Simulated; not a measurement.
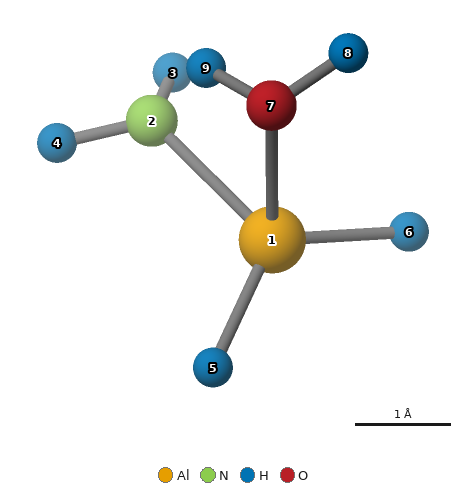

**Figure 1.** The input geometry (ball-and-stick view, seen at a tilt; atoms are numbered from 1 in the order of the input). Sticks mark near contacts. Bond lengths as drawn: Al–H 1.60 to 1.61 Å, Al–N 1.92 Å, Al–O 1.98 Å, H–N 1.02 Å and H–O 0.98 to 1.11 Å.

## AlNH6O: molecular dynamics (part 1 of 5)

AlNH6O, computed with RKS PBE-D4/6-31G*.

It belongs to a series of runs on one base structure; here: dynamics from the highest image of the converged band. Figures and captions count atoms from 1; the log counts them from 0 in places.

Input file:
```yaml
crystal:
  periodic: [false, false, false]
  atoms:
    - { symbol: Al, position_ang: [-0.013122, 0.172082, 0.169025] }
    - { symbol: "N", position_ang: [-0.018669, 0.086586, 2.084745] }
    - { symbol: H, position_ang: [-0.785197, -0.393112, 2.564911] }
    - { symbol: H, position_ang: [0.848095, -0.115038, 2.591331] }
    - { symbol: H, position_ang: [1.419227, -0.012473, -0.523846] }
    - { symbol: H, position_ang: [-1.404049, -0.304252, -0.488629] }
    - { symbol: O, position_ang: [-0.257842, 2.076855, 0.670566] }
    - { symbol: H, position_ang: [-1.161432, 2.417617, 0.504267] }
    - { symbol: H, position_ang: [-0.253209, 1.548237, 1.647532] }
basis:
  gaussian: { orbitals: "6-31G*" }
hamiltonian:
  xc: pbe
  dispersion: d4
md:
  timestep: 0.5
  n_steps: 200
  ensemble: nve
  temperature: 300.0
  initial_velocities: maxwell_boltzmann
  seed: 6719
```

Run on 1 thread of Arm Neoverse V2, 24 GiB of memory available, shared host.

Launch command:
```bash
dft run input.yaml --threads 1 --pin off --max-ram 2048MiB --backend cpu --events-out ev --progress --plain --runs-dir out
```

Output:
```
Engine: dft, aarch64-unknown-linux-gnu
Functional definition: PBE
  parameter kappa = 0.804
  parameter beta = 0.06672455060314922
  exchange = pbe_x(kappa = kappa, mu = beta*pi^2/3)
  correlation = pbe_c(beta = beta)
799 factors; their error is unknown
mean field evaluation 1: about -10213.8015 eV, gradient 7.3e1 eV
mean field evaluation 2: about -10178.1406 eV, gradient 1.4e2 eV
mean field evaluation 4: about -10223.8509 eV, gradient 1.0e1 eV
mean field evaluation 8: about -10224.0541 eV, gradient 2.5e-1 eV
mean field evaluation 16: about -10224.0285 eV, gradient 4.2e-5 eV
mean field -10224.02845533 eV, -375.7261156381 hartree, gradient 4.2e-5 eV, S^2 0.000000; 0 other end points of the search recorded, 0 dependent functions left out
the calculation of the forces begins
reference -10224.02849956 eV, -375.7261172632 hartree; 17, 17 occupied and 44, 44 virtual orbitals, 799 factors
md step     0: t =     0.00 fs  T =   300.0 K  F+E_penalty+E_count = -10224.15193212 eV  E_kin = 0.271446 eV  conserved = -10223.88048612 eV  (25 SCF iters)
these checks for a lower state are left out or cut short: starts, cluster_reference, orbital_swaps, neighbouring_geometries, increment
799 factors; their error is unknown
mean field -10224.01884391 eV, -375.7257624248 hartree, gradient 2.3e-5 eV, S^2 0.000000; 0 other end points of the search recorded, 0 dependent functions left out
the calculation of the forces begins
reference -10224.01888815 eV, -375.7257640505 hartree; 17, 17 occupied and 44, 44 virtual orbitals, 799 factors
md step     1: t =     0.50 fs  T =   289.7 K  F+E_penalty+E_count = -10224.14247765 eV  E_kin = 0.262107 eV  conserved = -10223.88037093 eV  (27 SCF iters)
[... from here on the SCF iterations and repeated set-up lines of each step are left out, up to the last step ...]
md step     2: t =     1.00 fs  T =   261.7 K  F+E_penalty+E_count = -10224.11661710 eV  E_kin = 0.236756 eV  conserved = -10223.87986110 eV  (27 SCF iters)
md step     3: t =     1.50 fs  T =   224.8 K  F+E_penalty+E_count = -10224.08253225 eV  E_kin = 0.203386 eV  conserved = -10223.87914648 eV  (28 SCF iters)
md step     4: t =     2.00 fs  T =   190.9 K  F+E_penalty+E_count = -10224.05133526 eV  E_kin = 0.172747 eV  conserved = -10223.87858865 eV  (27 SCF iters)
md step     5: t =     2.50 fs  T =   169.2 K  F+E_penalty+E_count = -10224.03161596 eV  E_kin = 0.153136 eV  conserved = -10223.87847957 eV  (27 SCF iters)
md step     6: t =     3.00 fs  T =   161.7 K  F+E_penalty+E_count = -10224.02512572 eV  E_kin = 0.146320 eV  conserved = -10223.87880613 eV  (28 SCF iters)
md step     7: t =     3.50 fs  T =   163.2 K  F+E_penalty+E_count = -10224.02693031 eV  E_kin = 0.147649 eV  conserved = -10223.87928113 eV  (28 SCF iters)
md step     8: t =     4.00 fs  T =   165.8 K  F+E_penalty+E_count = -10224.02961375 eV  E_kin = 0.150016 eV  conserved = -10223.87959774 eV  (27 SCF iters)
md step     9: t =     4.50 fs  T =   163.9 K  F+E_penalty+E_count = -10224.02793116 eV  E_kin = 0.148302 eV  conserved = -10223.87962919 eV  (27 SCF iters)
md step    10: t =     5.00 fs  T =   156.4 K  F+E_penalty+E_count = -10224.02093214 eV  E_kin = 0.141500 eV  conserved = -10223.87943203 eV  (29 SCF iters)
md step    11: t =     5.50 fs  T =   146.1 K  F+E_penalty+E_count = -10224.01130037 eV  E_kin = 0.132156 eV  conserved = -10223.87914421 eV  (29 SCF iters)
md step    12: t =     6.00 fs  T =   137.5 K  F+E_penalty+E_count = -10224.00332138 eV  E_kin = 0.124426 eV  conserved = -10223.87889530 eV  (28 SCF iters)
md step    13: t =     6.50 fs  T =   134.9 K  F+E_penalty+E_count = -10224.00084387 eV  E_kin = 0.122073 eV  conserved = -10223.87877087 eV  (28 SCF iters)
md step    14: t =     7.00 fs  T =   140.4 K  F+E_penalty+E_count = -10224.00586674 eV  E_kin = 0.127056 eV  conserved = -10223.87881095 eV  (29 SCF iters)
md step    15: t =     7.50 fs  T =   153.4 K  F+E_penalty+E_count = -10224.01784561 eV  E_kin = 0.138828 eV  conserved = -10223.87901762 eV  (29 SCF iters)
md step    16: t =     8.00 fs  T =   170.5 K  F+E_penalty+E_count = -10224.03363665 eV  E_kin = 0.154278 eV  conserved = -10223.87935871 eV  (28 SCF iters)
md step    17: t =     8.50 fs  T =   186.0 K  F+E_penalty+E_count = -10224.04803717 eV  E_kin = 0.168275 eV  conserved = -10223.87976255 eV  (27 SCF iters)
md step    18: t =     9.00 fs  T =   193.3 K  F+E_penalty+E_count = -10224.05497446 eV  E_kin = 0.174861 eV  conserved = -10223.88011342 eV  (26 SCF iters)
md step    19: t =     9.50 fs  T =   186.9 K  F+E_penalty+E_count = -10224.04937210 eV  E_kin = 0.169110 eV  conserved = -10223.88026190 eV  (27 SCF iters)
md step    20: t =    10.00 fs  T =   165.1 K  F+E_penalty+E_count = -10224.02946529 eV  E_kin = 0.149392 eV  conserved = -10223.88007349 eV  (27 SCF iters)
md step    21: t =    10.50 fs  T =   131.8 K  F+E_penalty+E_count = -10223.99876210 eV  E_kin = 0.119239 eV  conserved = -10223.87952348 eV  (26 SCF iters)
md step    22: t =    11.00 fs  T =    96.6 K  F+E_penalty+E_count = -10223.96620464 eV  E_kin = 0.087410 eV  conserved = -10223.87879452 eV  (28 SCF iters)
md step    23: t =    11.50 fs  T =    71.8 K  F+E_penalty+E_count = -10223.94319432 eV  E_kin = 0.064938 eV  conserved = -10223.87825599 eV  (28 SCF iters)
md step    24: t =    12.00 fs  T =    66.0 K  F+E_penalty+E_count = -10223.93798591 eV  E_kin = 0.059745 eV  conserved = -10223.87824069 eV  (28 SCF iters)
md step    25: t =    12.50 fs  T =    79.6 K  F+E_penalty+E_count = -10223.95078769 eV  E_kin = 0.072020 eV  conserved = -10223.87876720 eV  (28 SCF iters)
md step    26: t =    13.00 fs  T =   103.9 K  F+E_penalty+E_count = -10223.97350664 eV  E_kin = 0.093999 eV  conserved = -10223.87950784 eV  (28 SCF iters)
md step    27: t =    13.50 fs  T =   126.6 K  F+E_penalty+E_count = -10223.99457197 eV  E_kin = 0.114518 eV  conserved = -10223.88005427 eV  (27 SCF iters)
md step    28: t =    14.00 fs  T =   138.0 K  F+E_penalty+E_count = -10224.00508301 eV  E_kin = 0.124890 eV  conserved = -10223.88019285 eV  (26 SCF iters)
md step    29: t =    14.50 fs  T =   135.2 K  F+E_penalty+E_count = -10224.00224840 eV  E_kin = 0.122290 eV  conserved = -10223.87995890 eV  (28 SCF iters)
md step    30: t =    15.00 fs  T =   121.1 K  F+E_penalty+E_count = -10223.98911373 eV  E_kin = 0.109591 eV  conserved = -10223.87952289 eV  (28 SCF iters)
md step    31: t =    15.50 fs  T =   102.8 K  F+E_penalty+E_count = -10223.97209425 eV  E_kin = 0.093029 eV  conserved = -10223.87906541 eV  (28 SCF iters)
md step    32: t =    16.00 fs  T =    87.8 K  F+E_penalty+E_count = -10223.95817647 eV  E_kin = 0.079460 eV  conserved = -10223.87871630 eV  (29 SCF iters)
md step    33: t =    16.50 fs  T =    82.1 K  F+E_penalty+E_count = -10223.95280360 eV  E_kin = 0.074257 eV  conserved = -10223.87854665 eV  (29 SCF iters)
md step    34: t =    17.00 fs  T =    88.5 K  F+E_penalty+E_count = -10223.95865940 eV  E_kin = 0.080078 eV  conserved = -10223.87858123 eV  (28 SCF iters)
md step    35: t =    17.50 fs  T =   106.6 K  F+E_penalty+E_count = -10223.97521954 eV  E_kin = 0.096411 eV  conserved = -10223.87880847 eV  (28 SCF iters)
md step    36: t =    18.00 fs  T =   132.4 K  F+E_penalty+E_count = -10223.99893819 eV  E_kin = 0.119758 eV  conserved = -10223.87917970 eV  (29 SCF iters)
md step    37: t =    18.50 fs  T =   159.7 K  F+E_penalty+E_count = -10224.02406878 eV  E_kin = 0.144466 eV  conserved = -10223.87960234 eV  (26 SCF iters)
md step    38: t =    19.00 fs  T =   181.5 K  F+E_penalty+E_count = -10224.04419529 eV  E_kin = 0.164257 eV  conserved = -10223.87993878 eV  (28 SCF iters)
md step    39: t =    19.50 fs  T =   192.7 K  F+E_penalty+E_count = -10224.05441689 eV  E_kin = 0.174379 eV  conserved = -10223.88003776 eV  (28 SCF iters)
md step    40: t =    20.00 fs  T =   192.1 K  F+E_penalty+E_count = -10224.05362840 eV  E_kin = 0.173812 eV  conserved = -10223.87981637 eV  (28 SCF iters)
md step    41: t =    20.50 fs  T =   183.7 K  F+E_penalty+E_count = -10224.04562329 eV  E_kin = 0.166260 eV  conserved = -10223.87936354 eV  (27 SCF iters)
md step    42: t =    21.00 fs  T =   175.3 K  F+E_penalty+E_count = -10224.03757488 eV  E_kin = 0.158622 eV  conserved = -10223.87895255 eV  (27 SCF iters)
md step    43: t =    21.50 fs  T =   173.5 K  F+E_penalty+E_count = -10224.03588322 eV  E_kin = 0.157014 eV  conserved = -10223.87886966 eV  (27 SCF iters)
md step    44: t =    22.00 fs  T =   179.9 K  F+E_penalty+E_count = -10224.04196600 eV  E_kin = 0.162798 eV  conserved = -10223.87916780 eV  (27 SCF iters)
md step    45: t =    22.50 fs  T =   190.0 K  F+E_penalty+E_count = -10224.05148399 eV  E_kin = 0.171873 eV  conserved = -10223.87961145 eV  (27 SCF iters)
md step    46: t =    23.00 fs  T =   196.6 K  F+E_penalty+E_count = -10224.05775822 eV  E_kin = 0.177871 eV  conserved = -10223.87988715 eV  (27 SCF iters)
md step    47: t =    23.50 fs  T =   195.1 K  F+E_penalty+E_count = -10224.05641982 eV  E_kin = 0.176575 eV  conserved = -10223.87984511 eV  (27 SCF iters)
md step    48: t =    24.00 fs  T =   185.9 K  F+E_penalty+E_count = -10224.04777349 eV  E_kin = 0.168215 eV  conserved = -10223.87955830 eV  (28 SCF iters)
md step    49: t =    24.50 fs  T =   173.2 K  F+E_penalty+E_count = -10224.03588350 eV  E_kin = 0.156671 eV  conserved = -10223.87921225 eV  (28 SCF iters)
md step    50: t =    25.00 fs  T =   162.4 K  F+E_penalty+E_count = -10224.02587676 eV  E_kin = 0.146912 eV  conserved = -10223.87896514 eV  (29 SCF iters)
md step    51: t =    25.50 fs  T =   157.6 K  F+E_penalty+E_count = -10224.02151447 eV  E_kin = 0.142636 eV  conserved = -10223.87887872 eV  (28 SCF iters)
md step    52: t =    26.00 fs  T =   160.5 K  F+E_penalty+E_count = -10224.02413192 eV  E_kin = 0.145199 eV  conserved = -10223.87893310 eV  (28 SCF iters)
md step    53: t =    26.50 fs  T =   169.9 K  F+E_penalty+E_count = -10224.03281553 eV  E_kin = 0.153735 eV  conserved = -10223.87908095 eV  (28 SCF iters)
md step    54: t =    27.00 fs  T =   183.2 K  F+E_penalty+E_count = -10224.04507141 eV  E_kin = 0.165784 eV  conserved = -10223.87928734 eV  (29 SCF iters)
md step    55: t =    27.50 fs  T =   196.6 K  F+E_penalty+E_count = -10224.05740508 eV  E_kin = 0.177874 eV  conserved = -10223.87953084 eV  (28 SCF iters)
md step    56: t =    28.00 fs  T =   205.6 K  F+E_penalty+E_count = -10224.06576677 eV  E_kin = 0.185989 eV  conserved = -10223.87977791 eV  (26 SCF iters)
md step    57: t =    28.50 fs  T =   205.8 K  F+E_penalty+E_count = -10224.06620832 eV  E_kin = 0.186253 eV  conserved = -10223.87995527 eV  (28 SCF iters)
md step    58: t =    29.00 fs  T =   194.7 K  F+E_penalty+E_count = -10224.05610146 eV  E_kin = 0.176149 eV  conserved = -10223.87995278 eV  (28 SCF iters)
md step    59: t =    29.50 fs  T =   172.5 K  F+E_penalty+E_count = -10224.03580579 eV  E_kin = 0.156125 eV  conserved = -10223.87968089 eV  (28 SCF iters)
md step    60: t =    30.00 fs  T =   144.5 K  F+E_penalty+E_count = -10224.00988083 eV  E_kin = 0.130709 eV  conserved = -10223.87917184 eV  (28 SCF iters)
md step    61: t =    30.50 fs  T =   119.1 K  F+E_penalty+E_count = -10223.98638195 eV  E_kin = 0.107742 eV  conserved = -10223.87864020 eV  (28 SCF iters)
md step    62: t =    31.00 fs  T =   105.1 K  F+E_penalty+E_count = -10223.97350510 eV  E_kin = 0.095119 eV  conserved = -10223.87838648 eV  (28 SCF iters)
md step    63: t =    31.50 fs  T =   106.7 K  F+E_penalty+E_count = -10223.97511837 eV  E_kin = 0.096552 eV  conserved = -10223.87856591 eV  (28 SCF iters)
md step    64: t =    32.00 fs  T =   121.0 K  F+E_penalty+E_count = -10223.98849693 eV  E_kin = 0.109446 eV  conserved = -10223.87905044 eV  (28 SCF iters)
md step    65: t =    32.50 fs  T =   140.0 K  F+E_penalty+E_count = -10224.00619223 eV  E_kin = 0.126647 eV  conserved = -10223.87954510 eV  (28 SCF iters)
md step    66: t =    33.00 fs  T =   155.4 K  F+E_penalty+E_count = -10224.02040474 eV  E_kin = 0.140583 eV  conserved = -10223.87982166 eV  (28 SCF iters)
md step    67: t =    33.50 fs  T =   162.1 K  F+E_penalty+E_count = -10224.02651628 eV  E_kin = 0.146683 eV  conserved = -10223.87983337 eV  (28 SCF iters)
md step    68: t =    34.00 fs  T =   159.5 K  F+E_penalty+E_count = -10224.02399526 eV  E_kin = 0.144328 eV  conserved = -10223.87966719 eV  (28 SCF iters)
md step    69: t =    34.50 fs  T =   150.1 K  F+E_penalty+E_count = -10224.01522526 eV  E_kin = 0.135782 eV  conserved = -10223.87944307 eV  (29 SCF iters)
md step    70: t =    35.00 fs  T =   137.5 K  F+E_penalty+E_count = -10224.00370123 eV  E_kin = 0.124452 eV  conserved = -10223.87924945 eV  (29 SCF iters)
md step    71: t =    35.50 fs  T =   125.4 K  F+E_penalty+E_count = -10223.99260914 eV  E_kin = 0.113481 eV  conserved = -10223.87912787 eV  (28 SCF iters)
md step    72: t =    36.00 fs  T =   116.1 K  F+E_penalty+E_count = -10223.98409243 eV  E_kin = 0.105008 eV  conserved = -10223.87908449 eV  (29 SCF iters)
md step    73: t =    36.50 fs  T =   110.5 K  F+E_penalty+E_count = -10223.97906864 eV  E_kin = 0.099958 eV  conserved = -10223.87911091 eV  (28 SCF iters)
md step    74: t =    37.00 fs  T =   108.4 K  F+E_penalty+E_count = -10223.97731651 eV  E_kin = 0.098119 eV  conserved = -10223.87919755 eV  (29 SCF iters)
md step    75: t =    37.50 fs  T =   108.6 K  F+E_penalty+E_count = -10223.97763861 eV  E_kin = 0.098307 eV  conserved = -10223.87933138 eV  (25 SCF iters)
md step    76: t =    38.00 fs  T =   109.0 K  F+E_penalty+E_count = -10223.97814043 eV  E_kin = 0.098667 eV  conserved = -10223.87947360 eV  (28 SCF iters)
md step    77: t =    38.50 fs  T =   107.6 K  F+E_penalty+E_count = -10223.97692039 eV  E_kin = 0.097379 eV  conserved = -10223.87954099 eV  (28 SCF iters)
md step    78: t =    39.00 fs  T =   103.8 K  F+E_penalty+E_count = -10223.97335816 eV  E_kin = 0.093920 eV  conserved = -10223.87943780 eV  (27 SCF iters)
md step    79: t =    39.50 fs  T =    99.8 K  F+E_penalty+E_count = -10223.96943959 eV  E_kin = 0.090284 eV  conserved = -10223.87915543 eV  (28 SCF iters)
md step    80: t =    40.00 fs  T =   100.4 K  F+E_penalty+E_count = -10223.96968056 eV  E_kin = 0.090828 eV  conserved = -10223.87885299 eV  (28 SCF iters)
md step    81: t =    40.50 fs  T =   110.4 K  F+E_penalty+E_count = -10223.97863418 eV  E_kin = 0.099855 eV  conserved = -10223.87877918 eV  (28 SCF iters)
md step    82: t =    41.00 fs  T =   130.6 K  F+E_penalty+E_count = -10223.99723907 eV  E_kin = 0.118187 eV  conserved = -10223.87905244 eV  (27 SCF iters)
md step    83: t =    41.50 fs  T =   156.5 K  F+E_penalty+E_count = -10224.02113782 eV  E_kin = 0.141602 eV  conserved = -10223.87953541 eV  (28 SCF iters)
md step    84: t =    42.00 fs  T =   179.9 K  F+E_penalty+E_count = -10224.04270859 eV  E_kin = 0.162753 eV  conserved = -10223.87995600 eV  (28 SCF iters)
md step    85: t =    42.50 fs  T =   193.4 K  F+E_penalty+E_count = -10224.05512115 eV  E_kin = 0.174999 eV  conserved = -10223.88012240 eV  (27 SCF iters)
md step    86: t =    43.00 fs  T =   193.8 K  F+E_penalty+E_count = -10224.05533922 eV  E_kin = 0.175328 eV  conserved = -10223.88001108 eV  (28 SCF iters)
md step    87: t =    43.50 fs  T =   182.3 K  F+E_penalty+E_count = -10224.04465831 eV  E_kin = 0.164946 eV  conserved = -10223.87971239 eV  (29 SCF iters)
md step    88: t =    44.00 fs  T =   163.7 K  F+E_penalty+E_count = -10224.02744061 eV  E_kin = 0.148096 eV  conserved = -10223.87934416 eV  (29 SCF iters)
md step    89: t =    44.50 fs  T =   144.0 K  F+E_penalty+E_count = -10224.00930129 eV  E_kin = 0.130297 eV  conserved = -10223.87900461 eV  (28 SCF iters)
md step    90: t =    45.00 fs  T =   129.0 K  F+E_penalty+E_count = -10223.99551467 eV  E_kin = 0.116752 eV  conserved = -10223.87876303 eV  (28 SCF iters)
md step    91: t =    45.50 fs  T =   122.9 K  F+E_penalty+E_count = -10223.98985098 eV  E_kin = 0.111186 eV  conserved = -10223.87866482 eV  (29 SCF iters)
md step    92: t =    46.00 fs  T =   127.2 K  F+E_penalty+E_count = -10223.99381408 eV  E_kin = 0.115079 eV  conserved = -10223.87873506 eV  (29 SCF iters)
md step    93: t =    46.50 fs  T =   140.7 K  F+E_penalty+E_count = -10224.00625410 eV  E_kin = 0.127282 eV  conserved = -10223.87897242 eV  (24 SCF iters)
md step    94: t =    47.00 fs  T =   159.3 K  F+E_penalty+E_count = -10224.02343996 eV  E_kin = 0.144103 eV  conserved = -10223.87933696 eV  (28 SCF iters)
md step    95: t =    47.50 fs  T =   176.9 K  F+E_penalty+E_count = -10224.03977876 eV  E_kin = 0.160044 eV  conserved = -10223.87973434 eV  (28 SCF iters)
md step    96: t =    48.00 fs  T =   187.2 K  F+E_penalty+E_count = -10224.04937443 eV  E_kin = 0.169357 eV  conserved = -10223.88001764 eV  (28 SCF iters)
md step    97: t =    48.50 fs  T =   186.0 K  F+E_penalty+E_count = -10224.04832526 eV  E_kin = 0.168292 eV  conserved = -10223.88003302 eV  (28 SCF iters)
md step    98: t =    49.00 fs  T =   173.8 K  F+E_penalty+E_count = -10224.03698774 eV  E_kin = 0.157269 eV  conserved = -10223.87971916 eV  (28 SCF iters)
md step    99: t =    49.50 fs  T =   156.4 K  F+E_penalty+E_count = -10224.02072018 eV  E_kin = 0.141521 eV  conserved = -10223.87919925 eV  (27 SCF iters)
md step   100: t =    50.00 fs  T =   142.7 K  F+E_penalty+E_count = -10224.00785818 eV  E_kin = 0.129109 eV  conserved = -10223.87874903 eV  (27 SCF iters)
md step   101: t =    50.50 fs  T =   140.3 K  F+E_penalty+E_count = -10224.00552315 eV  E_kin = 0.126911 eV  conserved = -10223.87861167 eV  (28 SCF iters)
md step   102: t =    51.00 fs  T =   151.6 K  F+E_penalty+E_count = -10224.01597528 eV  E_kin = 0.137150 eV  conserved = -10223.87882479 eV  (28 SCF iters)
md step   103: t =    51.50 fs  T =   173.2 K  F+E_penalty+E_count = -10224.03598306 eV  E_kin = 0.156746 eV  conserved = -10223.87923724 eV  (28 SCF iters)
md step   104: t =    52.00 fs  T =   198.3 K  F+E_penalty+E_count = -10224.05903782 eV  E_kin = 0.179382 eV  conserved = -10223.87965624 eV  (27 SCF iters)
md step   105: t =    52.50 fs  T =   219.3 K  F+E_penalty+E_count = -10224.07833820 eV  E_kin = 0.198389 eV  conserved = -10223.87994963 eV  (29 SCF iters)
md step   106: t =    53.00 fs  T =   230.9 K  F+E_penalty+E_count = -10224.08895597 eV  E_kin = 0.208898 eV  conserved = -10223.88005818 eV  (28 SCF iters)
md step   107: t =    53.50 fs  T =   230.9 K  F+E_penalty+E_count = -10224.08885861 eV  E_kin = 0.208878 eV  conserved = -10223.87998037 eV  (28 SCF iters)
md step   108: t =    54.00 fs  T =   220.2 K  F+E_penalty+E_count = -10224.07897444 eV  E_kin = 0.199213 eV  conserved = -10223.87976178 eV  (28 SCF iters)
md step   109: t =    54.50 fs  T =   202.3 K  F+E_penalty+E_count = -10224.06249070 eV  E_kin = 0.183011 eV  conserved = -10223.87948011 eV  (28 SCF iters)
md step   110: t =    55.00 fs  T =   181.7 K  F+E_penalty+E_count = -10224.04363574 eV  E_kin = 0.164413 eV  conserved = -10223.87922309 eV  (28 SCF iters)
md step   111: t =    55.50 fs  T =   162.7 K  F+E_penalty+E_count = -10224.02630186 eV  E_kin = 0.147236 eV  conserved = -10223.87906538 eV  (25 SCF iters)
md step   112: t =    56.00 fs  T =   147.9 K  F+E_penalty+E_count = -10224.01287960 eV  E_kin = 0.133831 eV  conserved = -10223.87904908 eV  (28 SCF iters)
```

Cost: the PBE-D4/6-31G* dynamics run behind this (9 atoms in its input) took 4.9 min of wall time on one thread of Arm Neoverse V2. The machine was shared, so the time is rough. The program was a development build.
